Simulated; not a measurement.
## Stretching the linear Ca chain

Wanted: energy, moment and open channels of the linear Ca chain from 12 % compression to 30 % stretch.

Program: an electronic-structure code. Level of theory: DFT PBE, plane waves, PAW; relaxation of a chain's period, in the first sound run; inputs show where later runs differ. Results are calculated unless marked as measured.

## (1) The structure

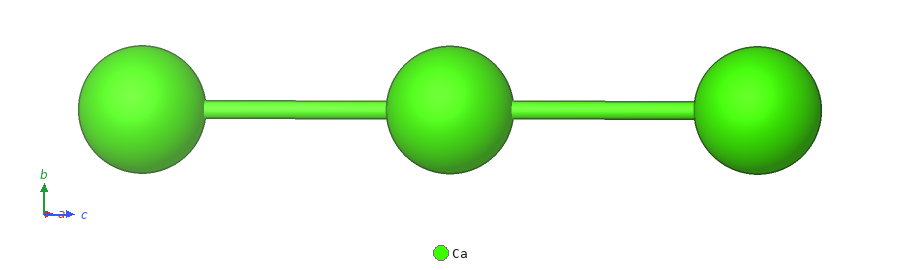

Start, viewed from the side, with the c axis across the page; calcium green. 1×1×2 cells are drawn. Some periodic images of atoms are drawn too.

The cell holds 1 atom: 1 Ca. Its edges and angles: a = 12.000 Å, b = 12.000 Å, c = 3.274 Å, α = 90.0°, β = 90.0°, γ = 90.0°. Vacuum lies along a and b. The structure's axis is c.

## (2) Relaxation of atoms and period

Band widths follow the bond lengths, so the chain is relaxed first. The atoms and the third cell vector are free; the box across stays fixed as vacuum. Moments are seeded so that a magnetic state can form if it lies lower. A Fermi-Dirac smearing is set since the result may be a metal. The pressure printed is a third of the stress's trace over the whole box, vacuum included; only the stress along the axis is relaxed.

input.yaml reads:

```yaml
crystal:
  lattice:
    - [12.0, 0.0, 0.0]
    - [0.0, 12.0, 0.0]
    - [0.0, 0.0, 3.2736]
  atoms:
    - { symbol: Ca, position: [0.5, 0.5, 0.0], spin: 0.5 }
magnetization:
  spin_polarized: true
kpoints:
  mp_grid: { grid: [1, 1, 25] }
scf:
  occupations: { method: fermi_dirac, width: 0.05 }
hamiltonian:
  xc: pbe
relax:
  cell: { fix: [a, b, alpha, beta, gamma] }
  max_steps: 60
```

Run with:

```bash
$ dft run input.yaml --threads 4 --pin off --max-ram 16384MiB --backend cpu --events-out ev --progress --plain --runs-dir out
```

Numbers of over 12 decimals in the logs are rounded to 6 here.

Log:

```text
Engine: dft, aarch64-unknown-linux-gnu
Pseudopotentials: kind: paw
Pseudopotential: Ca, paw, valence charge 10, recommended cutoff 420 eV (normal), Ca.paw
Functional definition: PBE
  parameter kappa = 0.804
  parameter beta = 0.066725
  exchange = pbe_x(kappa = kappa, mu = beta*pi^2/3)
  correlation = pbe_c(beta = beta)
Crystal: 1 atoms, lattice volume = 471.398 Å³
Basis set: ecut = 420 eV, 9267 PW (Γ), exchange–correlation on 162×162×48 points (8 copies of the dense FFT grid, shifted against one another)
Bands: 10, of which v1, the nominal top of the filled ones, is band 5 counted from 1 (4 counted from 0)
Symmetry: 16 space group operations
Space group: P4/mmm (ITA 123), of the structure as read, at distance tolerance 7.8e-5 Å
Magnetic group: BNS 123.339 (UNI 999), of the structure as read, at distance tolerance 7.8e-5 Å
k-points: 13 of 25
Non-local potential: Ca, projectors of the file, l = 0: 3, l = 1: 2, l = 2: 2
PAW form: soft (Blöchl's): semilocal exchange-correlation on the pseudo side does not see the compensation charge
PAW one-centre angular grid: Ca, 110 points (default); XC on 64 Gauss nodes
Initial density: superposition of atomic densities (neutral atoms: chi_scale 0, normalization atom)
Starting moments: Σ|m| = 0.5 μB on 1 of 1 site
Initial wavefunctions: pseudopotential atomic-orbital guess
Functional: x = pbe(κ = 0.804, μ = 0.219515), c = pbe(β = 0.066725)
SCF iter   1: F=—  HF=-1815.257736 eV  |F-HF|=—  |Δ(HF+E_count)|=         —  Δρ=6.11e-3 (↑4.69e-3 ↓6.11e-3)  dr2=1.03e0  dr2_m=5.66e-2  M=0.477 μB ∫|m|=0.477 μB  β_m=0.30  ethr=3.10e-3  ⟨swp⟩=9.7  Hψ=2704  notcnv=0
preconditioner: auto → LDOS  [metal: Δε(μ)=0.063 eV  Ē_g=2.104 eV  σ=0.050 eV  W_gap=0.30  n_scr=20 (ndim 8)  ℏωp=2.4 eV  f_vac=0.716  D(μ)=3.46/eV (n_scr^D=12)]
spin=Collinear: LDOS preconditioning applied to the charge; magnetization (m = ρ↑ − ρ↓) channel mixes plain (no charge-response kernel on spin).
SCF iter   2: F=—  HF=-1815.181152 eV  |F-HF|=—  |Δ(HF+E_count)|=   7.66e-2  Δρ=4.61e-3 (↑3.67e-3 ↓4.61e-3)  dr2=6.86e-1  dr2_m=3.03e-2  M=0.479 μB ∫|m|=0.479 μB  β_m=0.30  ethr=3.10e-3  ⟨swp⟩=1.7  Hψ=506  notcnv=0
SCF iter   3: F=—  HF=-1814.971705 eV  |F-HF|=—  |Δ(HF+E_count)|=   2.09e-1  Δρ=2.63e-3 (↑2.55e-3 ↓2.63e-3)  dr2=3.69e-2  dr2_m=2.15e-2  M=0.460 μB ∫|m|=0.461 μB  β_m=0.30  ethr=3.10e-3  ⟨swp⟩=2.9  Hψ=456  notcnv=0
SCF iter   4: F=—  HF=-1815.018488 eV  |F-HF|=—  |Δ(HF+E_count)|=   4.68e-2  Δρ=1.84e-3 (↑1.72e-3 ↓1.84e-3)  dr2=1.64e-2  dr2_m=1.15e-2  M=0.464 μB ∫|m|=0.465 μB  β_m=0.30  ethr=3.69e-4  ⟨swp⟩=2.0  Hψ=433  notcnv=0
SCF iter   5: F=—  HF=-1815.031869 eV  |F-HF|=—  |Δ(HF+E_count)|=   1.34e-2  Δρ=1.31e-3 (↑1.27e-3 ↓1.31e-3)  dr2=1.03e-3  dr2_m=6.91e-3  M=0.461 μB ∫|m|=0.462 μB  β_m=0.30  ethr=1.64e-4  ⟨swp⟩=2.9  Hψ=447  notcnv=0
SCF iter   6: F=—  HF=-1815.036463 eV  |F-HF|=—  |Δ(HF+E_count)|=   4.59e-3  Δρ=9.31e-4 (↑8.41e-4 ↓9.31e-4)  dr2=6.31e-4  dr2_m=3.32e-3  M=0.468 μB ∫|m|=0.468 μB  β_m=1.00  ethr=1.03e-5  ⟨swp⟩=2.1  Hψ=369  notcnv=0
SCF iter   7: F=—  HF=-1815.040510 eV  |F-HF|=—  |Δ(HF+E_count)|=   4.05e-3  Δρ=1.01e-4 (↑1.01e-4 ↓9.59e-5)  dr2=3.73e-5  dr2_m=2.02e-5  M=0.475 μB ∫|m|=0.476 μB  β_m=0.30  ethr=6.31e-6  ⟨swp⟩=2.6  Hψ=517  notcnv=0
SCF iter   8: F=—  HF=-1815.040787 eV  |F-HF|=—  |Δ(HF+E_count)|=   2.77e-4  Δρ=6.19e-5 (↑6.15e-5 ↓6.19e-5)  dr2=1.39e-5  dr2_m=1.14e-5  M=0.476 μB ∫|m|=0.476 μB  β_m=1.00  ethr=3.73e-7  ⟨swp⟩=2.9  Hψ=426  notcnv=0
SCF iter   9: F=—  HF=-1815.040922 eV  |F-HF|=—  |Δ(HF+E_count)|=   1.35e-4  Δρ=1.82e-5 (↑1.07e-5 ↓1.82e-5)  dr2=1.41e-6  dr2_m=5.68e-7  M=0.477 μB ∫|m|=0.478 μB  β_m=0.30  ethr=1.39e-7  ⟨swp⟩=2.6  Hψ=444  notcnv=0
SCF iter  10: F=—  HF=-1815.040934 eV  |F-HF|=—  |Δ(HF+E_count)|=   1.18e-5  Δρ=1.53e-5 (↑9.97e-6 ↓1.53e-5)  dr2=8.77e-7  dr2_m=5.02e-7  M=0.477 μB ∫|m|=0.478 μB  β_m=0.30  ethr=1.41e-8  ⟨swp⟩=2.4  Hψ=414  notcnv=0
Mixer restart at iter 10: flushing history
spin-set hold released at iteration 10 (site moments contracting): the magnetisation degrees of freedom join the quasi-Newton model from the next iteration; the mixer history was flushed
SCF iter  11: F=—  HF=-1815.040941 eV  |F-HF|=—  |Δ(HF+E_count)|=   6.82e-6  Δρ=1.22e-5 (↑9.53e-6 ↓1.22e-5)  dr2=8.61e-7  dr2_m=3.85e-7  M=0.477 μB ∫|m|=0.478 μB  β_m=0.65  ethr=8.77e-9  ⟨swp⟩=2.5  Hψ=406  notcnv=0
SCF iter  12: F=—  HF=-1815.040954 eV  |F-HF|=—  |Δ(HF+E_count)|=   1.30e-5  Δρ=3.86e-6 (↑3.86e-6 ↓3.54e-6)  dr2=5.35e-7  dr2_m=2.68e-8  M=0.477 μB ∫|m|=0.478 μB  β_m=0.82  ethr=8.61e-9  ⟨swp⟩=2.2  Hψ=456  notcnv=0
SCF iter  13: F=—  HF=-1815.040954 eV  |F-HF|=—  |Δ(HF+E_count)|=   2.74e-7  Δρ=2.07e-6 (↑1.16e-6 ↓2.07e-6)  dr2=1.09e-7  dr2_m=6.05e-9  M=0.477 μB ∫|m|=0.478 μB  β_m=0.91  ethr=5.35e-9  ⟨swp⟩=1.7  Hψ=285  notcnv=0
SCF iter  14: F=—  HF=-1815.040954 eV  |F-HF|=—  |Δ(HF+E_count)|=   1.67e-7  Δρ=8.51e-7 (↑8.51e-7 ↓6.16e-7)  dr2=1.57e-9  dr2_m=2.12e-9  M=0.477 μB ∫|m|=0.478 μB  β_m=0.96  ethr=1.00e-9  ⟨swp⟩=3.8  Hψ=663  notcnv=0
SCF iter  15: F=—  HF=-1815.040954 eV  |F-HF|=—  |Δ(HF+E_count)|=   1.78e-8  Δρ=3.43e-7 (↑3.43e-7 ↓2.32e-7)  dr2=6.29e-10  dr2_m=2.99e-10  M=0.477 μB ∫|m|=0.478 μB  β_m=0.98  ethr=1.57e-11  ⟨swp⟩=3.5  Hψ=624  notcnv=0
SCF iter  16: F=-1815.040954 eV  HF=-1815.040954 eV  |F-HF|=1.02e-10  |Δ(HF+E_count)|=   3.21e-9  Δρ=7.72e-8 (↑6.30e-8 ↓7.72e-8)  dr2=3.21e-11  dr2_m=1.61e-11  M=0.477 μB ∫|m|=0.478 μB  ethr=6.29e-12  ⟨swp⟩=3.0  Hψ=532  notcnv=0
SCF 1 converged in 16 iterations: F = -1815.040954 eV  dr2 = 3.21e-11
  greatest PAW one-centre occupation: 0.996 electrons in one spin orbital (limit 2), on the Ca atom at site 0 (counted from 0), in its partial waves of l = 0
relax step   1: F+E_penalty+E_count = -1815.04095427 eV  Δ(F+E_penalty+E_count) = +0.000e0 eV  max|allowed force component| = 0.000e0 eV/Å  Δτ_max = 0.0000 Å  P = +0.307 GPa  Ω = 471.398 Å³  fix = [a, b, alpha, beta, gamma]  reactions: a -0.003, b -0.003 GPa  (16 SCF iters, dr2 threshold 1.00e-7 eV, accepted)
Crystal: 1 atoms, lattice volume = 484.378 Å³
Basis set: ecut = 420 eV, 9451 PW (Γ), exchange–correlation on 162×162×48 points (8 copies of the dense FFT grid, shifted against one another)
Initial density: handed on by an earlier stage of this run
Starting moments: Σ|m| = 0.5 μB on 1 of 1 site; this step starts from the density that it was given
Initial wavefunctions: those handed on with the density
iter 1 solved again at ethr=8.10e-5 eV; its pass at ethr=3.10e-3 eV (dr2=8.10e-3 eV) is discarded
[...]
SCF iter  10: F=-1815.197635 eV  HF=-1815.197635 eV  |F-HF|=4.68e-11  |Δ(HF+E_count)|=   1.11e-9  Δρ=7.08e-8 (↑7.08e-8 ↓4.26e-8)  dr2=5.03e-11  dr2_m=8.59e-12  M=0.301 μB ∫|m|=0.302 μB  ethr=1.19e-12  ⟨swp⟩=1.0  Hψ=862  notcnv=0
SCF 3 converged in 10 iterations: F = -1815.197635 eV  dr2 = 5.03e-11
relax step   3: F+E_penalty+E_count = -1815.19763492 eV  Δ(F+E_penalty+E_count) = -9.012e-2 eV  max|allowed force component| = 0.000e0 eV/Å  Δτ_max = 0.0000 Å  P = +0.165 GPa  Ω = 507.359 Å³  energy of the carried Pulay correction = -1.137e-4 eV  fix = [a, b, alpha, beta, gamma]  reactions: a -0.003, b -0.003 GPa  (10 SCF iters, dr2 threshold 1.00e-7 eV, accepted)
[...]
relax step   4: F+E_penalty+E_count = -1815.25489181 eV  Δ(F+E_penalty+E_count) = -5.726e-2 eV  max|allowed force component| = 0.000e0 eV/Å  Δτ_max = 0.0000 Å  P = +0.090 GPa  Ω = 530.929 Å³  energy of the carried Pulay correction = -1.829e-4 eV  fix = [a, b, alpha, beta, gamma]  reactions: a -0.003, b -0.003 GPa  (11 SCF iters, dr2 threshold 1.00e-7 eV, accepted)
[...]
relax step   5: F+E_penalty+E_count = -1815.27993834 eV  Δ(F+E_penalty+E_count) = -2.505e-2 eV  max|allowed force component| = 0.000e0 eV/Å  Δτ_max = 0.0000 Å  P = +0.025 GPa  Ω = 554.499 Å³  energy of the carried Pulay correction = -2.483e-4 eV  fix = [a, b, alpha, beta, gamma]  reactions: a -0.004, b -0.004 GPa  (13 SCF iters, dr2 threshold 1.00e-7 eV, accepted)
[...]
relax step   6: F+E_penalty+E_count = -1815.28324228 eV  Δ(F+E_penalty+E_count) = -3.304e-3 eV  max|allowed force component| = 0.000e0 eV/Å  Δτ_max = 0.0000 Å  P = +0.004 GPa  Ω = 564.572 Å³  energy of the carried Pulay correction = -2.751e-4 eV  fix = [a, b, alpha, beta, gamma]  reactions: a -0.005, b -0.005 GPa  (11 SCF iters, dr2 threshold 1.76e-8 eV, accepted)
[...]
relax step   7: F+E_penalty+E_count = -1815.28350526 eV  Δ(F+E_penalty+E_count) = -2.630e-4 eV  max|allowed force component| = 0.000e0 eV/Å  Δτ_max = 0.0000 Å  P = -0.003 GPa  Ω = 568.328 Å³  energy of the carried Pulay correction = -2.850e-4 eV  fix = [a, b, alpha, beta, gamma]  reactions: a -0.005, b -0.005 GPa  (10 SCF iters, accepted)
Basis set: ecut = 420 eV, 11141 PW (Γ), exchange–correlation on 162×162×54 points (8 copies of the dense FFT grid, shifted against one another)
Initial wavefunctions: pseudopotential atomic-orbital guess (no wavefunctions were taken with the density)
iter 1 solved again at ethr=2.85e-6 eV; its pass at ethr=3.10e-3 eV (dr2=2.85e-4 eV) is discarded
SCF iter   1: F=—  HF=-1815.286137 eV  |F-HF|=—  |Δ(HF+E_count)|=         —  Δρ=4.00e-5 (↑4.00e-5 ↓4.00e-5)  dr2=8.84e-6  dr2_m=1.73e-12  M=-0.000 μB ∫|m|=0.000 μB  β_m=0.30  ethr=2.85e-6  ⟨swp⟩=3.2  Hψ=3492  notcnv=0
preconditioner: auto → Resta (q_TF=auto, 1.391 Å⁻¹)  ε∞=2.3  [insulator: Δε(μ)=0.198 eV  Ē_g=1.961 eV  σ=0.050 eV  W_gap=0.66  n_scr=20 (ndim 8)  ℏωp=2.2 eV  f_vac=0.733  D(μ)=1.62/eV (n_scr^D=4)  ε∞_Penn≈2.3  vacuum switching on, ρ_ref=2.8e-4 e/Å³]
spin=Collinear: Resta preconditioning applied to the charge; magnetization (m = ρ↑ − ρ↓) channel mixes plain (no charge-response kernel on spin).
SCF iter   2: F=—  HF=-1815.286141 eV  |F-HF|=—  |Δ(HF+E_count)|=   3.66e-6  Δρ=2.78e-5 (↑2.78e-5 ↓2.78e-5)  dr2=3.93e-6  dr2_m=1.47e-12  M=-0.000 μB ∫|m|=0.000 μB  β_m=0.59  ethr=8.84e-8  ⟨swp⟩=1.5  Hψ=288  notcnv=0
SCF iter   3: F=—  HF=-1815.286148 eV  |F-HF|=—  |Δ(HF+E_count)|=   7.47e-6  Δρ=2.80e-6 (↑2.80e-6 ↓2.80e-6)  dr2=4.76e-8  dr2_m=9.86e-13  M=-0.000 μB ∫|m|=0.000 μB  β_m=0.65  ethr=3.93e-8  ⟨swp⟩=2.8  Hψ=440  notcnv=0
SCF iter   4: F=—  HF=-1815.286228 eV  |F-HF|=—  |Δ(HF+E_count)|=   8.01e-5  Δρ=5.40e-7 (↑5.29e-7 ↓5.40e-7)  dr2=7.90e-9  dr2_m=8.01e-13  M=-0.000 μB ∫|m|=0.000 μB  β_m=0.81  ethr=4.76e-10  ⟨swp⟩=2.4  Hψ=362  notcnv=0
SCF iter   5: F=—  HF=-1815.286228 eV  |F-HF|=—  |Δ(HF+E_count)|=   9.89e-9  Δρ=1.79e-7 (↑1.66e-7 ↓1.79e-7)  dr2=1.01e-9  dr2_m=6.37e-13  M=-0.000 μB ∫|m|=0.000 μB  β_m=0.91  ethr=7.90e-11  ⟨swp⟩=2.1  Hψ=318  notcnv=0
SCF iter   6: F=—  HF=-1815.286228 eV  |F-HF|=—  |Δ(HF+E_count)|=  9.52e-10  Δρ=2.31e-8 (↑1.67e-8 ↓2.31e-8)  dr2=1.13e-11  dr2_m=5.25e-13  M=-0.000 μB ∫|m|=0.000 μB  β_m=0.95  ethr=1.01e-11  ⟨swp⟩=2.2  Hψ=354  notcnv=0
SCF iter   7: F=-1815.286228 eV  HF=-1815.286228 eV  |F-HF|=2.04e-10  |Δ(HF+E_count)|=   4.32e-7  Δρ=1.57e-8 (↑1.44e-8 ↓1.57e-8)  dr2=3.81e-12  dr2_m=4.30e-13  M=-0.000 μB ∫|m|=0.000 μB  ethr=1.00e-12  ⟨swp⟩=8.5  Hψ=1204  notcnv=0
the starting moments were not kept: the SCF closed with an absolute magnetisation of 4.0e-5 μB, where they sum to 0.5 μB in size (1 site). That is at most 0.1 of that sum.
SCF 8 converged in 7 iterations: F = -1815.286228 eV  dr2 = 3.81e-12
relax step   8: F+E_penalty+E_count = -1815.28622790 eV  Δ(F+E_penalty+E_count) = -2.723e-3 eV  max|allowed force component| = 0.000e0 eV/Å  Δτ_max = 0.0000 Å  P = +0.005 GPa  Ω = 568.328 Å³  fix = [a, b, alpha, beta, gamma]  reactions: a -0.004, b -0.004 GPa  stress off target by 2.31e-2 GPa on what of the cell is left free  SCF on the basis re-selected at this cell (its energy is not comparable with the rows above)  (7 SCF iters)
basis re-selected at this cell: Δ(F+E_penalty+E_count) = -2.723e-3 eV, ΔP = +0.008 GPa vs the last step (what re-selecting the basis moved, of the pressure what is left beyond the Pulay correction that the steps carried, after the strain that the cell walked since its last selection, with what the two solves' SCF thresholds leave and, on support functions, any second-order correction that the steps lacked; it is no measure of the basis error at this ecutwfc). The dense FFT grid was sized anew with the basis: this SCF ran on 81×81×27 points, the steps before it on 81×81×24, so part of this shift can come from that change (see relax.cell in the input reference). [rest of the remark cut]
SCF converged after 7 iterations
Magnetization: -0.0000 μB (5.0000 up, 5.0000 down)
Absolute magnetization: 0.0000 μB (∫|ρ↑−ρ↓|, with the PAW one-centre terms)
Spin contamination: 0.0000 ħ² per cell (⟨S²⟩ above its minimum at these occupations)
Per-site moments (μB) at R_I (Å): [(-1.520339564334895e-6, 1.628024)]
Free energy (F): -1815.286228 eV
Harris-Foulkes:  -1815.286228 eV  (|F-HF|=2.04e-10)
Internal energy: -1815.269435 eV  (E = F + TS)
E sigma→0 (E₀):  -1815.277832 eV
Entropy (-TS):   -0.016792 eV (-16.792 meV/atom)
Fermi energy:    -1.581488 eV
--- Per-component energies (eV) ---
  E_band       = -257.791799
  E_kinetic    = 271.992687
  E_local      = -1726.215177  (includes V_loc(G=0)·N_el)
  E_nonlocal   = 63.692948
  E_hartree    = 681.773779
  E_xc         = -133.703720
  E_vxc        = -166.431206  (∫ρ·V_xc dr)
  E_paw        = -858.084940  (= ΣΔE_a)
  E_vpaw       = -64.378529  (= ΣTr[D̂ρ^β])
  E_aug_tail   = -0.000006  (compensation charges beyond the density's cutoff)
  E_ewald      = -114.725007
  E_smearing   = -0.016792  (= −TS)
  E_closure    = 0.000000  (closes the sum)
  Σ components = -1815.286228   (vs F -1815.286228, Δ=0.00e0)
--- Forces (eV/Å), atoms counted from 1 ---
  atom   1  Ca     0.00000000    -0.00000000     0.00000000
  max |Σ_I F_I| component: 1.26e-29 eV/Å
--- Stress (GPa, compression-positive) ---
       -0.003644       0.000000       0.000000
        0.000000      -0.003644       0.000000
        0.000000       0.000000       0.023077
  P = ⅓ Tr σ = 0.0053 GPa (0.053 kbar)
--- Relaxed structure (7 steps of the walk, 7 accepted, 1 SCFs on fresh bases) ---
  F+E_penalty+E_count = -1815.28622790 eV   max|allowed force component| = 0.000e0 eV/Å   (the final SCF, on the basis selected at the relaxed cell)
  cell:  # Å, volume = 568.3284 Å³
    - [12.0, 0.0, 0.0]
    - [0.0, 12.0, 0.0]
    - [0.0, 0.0, 3.946725]
  atoms:
    - { symbol: Ca, position: [0.5, 0.5, 0.0] }
```

Run time: 29 s. Hardware: 4 threads of Arm Neoverse V1, shared host; peak memory 0.7 GiB; 1.8 min of CPU time.

Step by step:

| step | energy less that of the first step (eV) | largest force component (eV/Å) | pressure (GPa) | volume (Å³) |
| --- | --- | --- | --- | --- |
| 1 | 0.0000 | 0.0000 | 0.31 | 471.40 |
| 2 | -0.0666 | 0.0000 | 0.25 | 484.38 |
| 3 | -0.1567 | 0.0000 | 0.16 | 507.36 |
| 4 | -0.2139 | 0.0000 | 0.09 | 530.93 |
| 5 | -0.2390 | 0.0000 | 0.03 | 554.50 |
| 6 | -0.2423 | 0.0000 | 0.00 | 564.57 |
| 7 | -0.2426 | 0.0000 | 0.00 | 568.33 |
| 8* | -0.2453 | 0.0000 | 0.01 | 568.33 |

Relaxation steps marked * repeat the geometry before them on a plane-wave basis chosen anew for their cell, so energy and pressure can jump there.

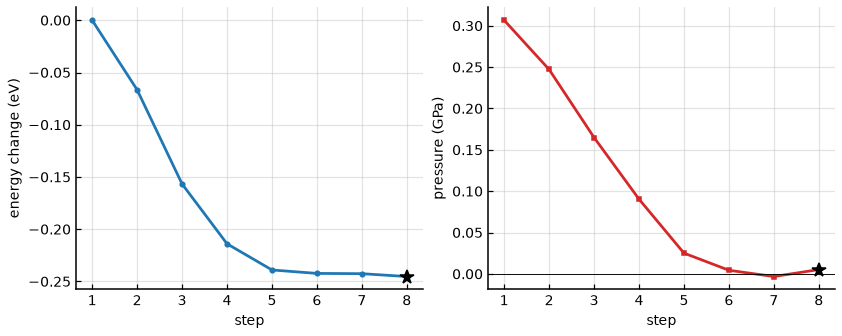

Energy and pressure along the relaxation. Stars mark steps on a basis chosen anew.

| cell as run | before | after | change |
| --- | --- | --- | --- |
| c (Å) | 3.274 | 3.947 | +20.6 % |

Final coordinates:

```cif
data_structure
_symmetry_space_group_name_H-M 'P 1'
_symmetry_Int_Tables_number 1
_cell_length_a 12.0000
_cell_length_b 12.0000
_cell_length_c 3.9467
_cell_angle_alpha 90.000
_cell_angle_beta 90.000
_cell_angle_gamma 90.000
_cell_volume 568.33
loop_
_atom_site_label
_atom_site_type_symbol
_atom_site_fract_x
_atom_site_fract_y
_atom_site_fract_z
_atom_site_occupancy
Ca1 Ca 0.50000 0.50000 0.00000 1
```

This step gave:

* energy at zero smearing: -1815.2778 eV
* cell length along the wire: 3.947 Å

The cell's length comes to 3.947 Å with no moment. That is +21 % against the start, more than a small adjustment.

The cell grew by 20.6 % in its periodic edges.

[end of part 1 of 3]

[Logs are printed without paths, hosts, clocks, repeated set-up lines and the standing remarks that a program may print on its own settings, such as how far it seeks lower states.]

[Hosts, paths, dates, database ids (printed as entryN), source tags and the programs' standing remarks are cut or masked in the printed files.]
